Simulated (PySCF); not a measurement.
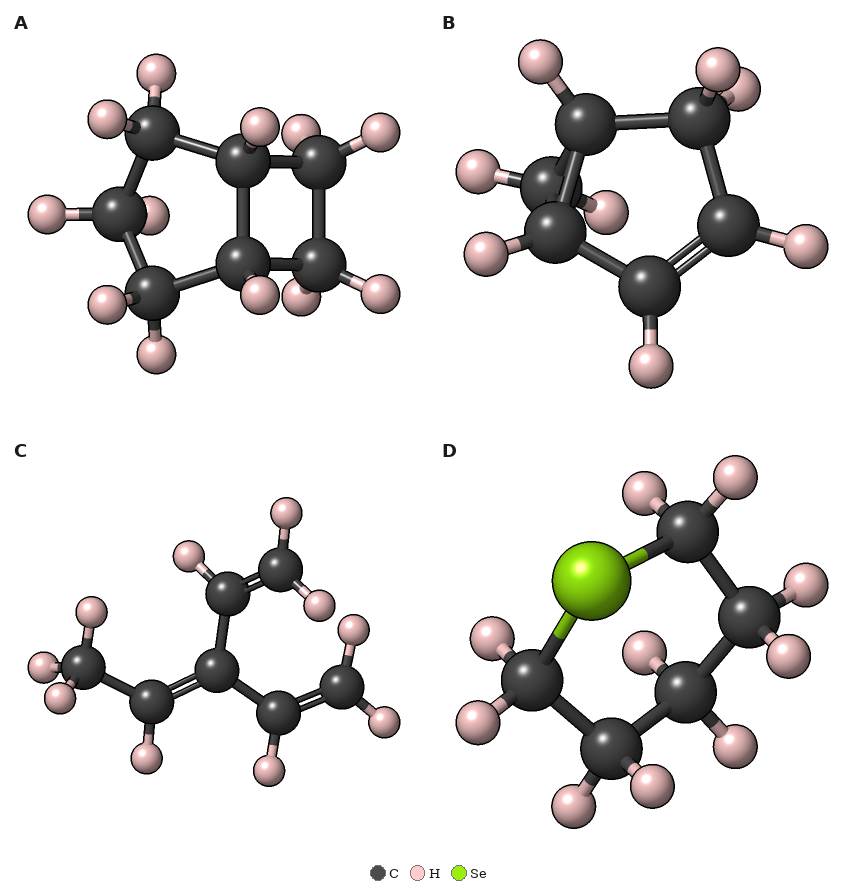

(Drawn from a calculation with PySCF.)

Which panel belongs to which SMILES?
(1) C1C[C@@H]2CC[C@@H]2C1
(2) C=CC(C=C)=CC
(3) C1=C[C@@H]2C[C@@H]2C1
(4) C1CC[Se]CC1

Answer. A is (1), B is (3), C is (2), D is (4).

Run times: 4 timed runs behind this (inputs of 14 to 19 atoms) took 22 s to 2.3 min of wall time each, on one thread (processor not recorded).
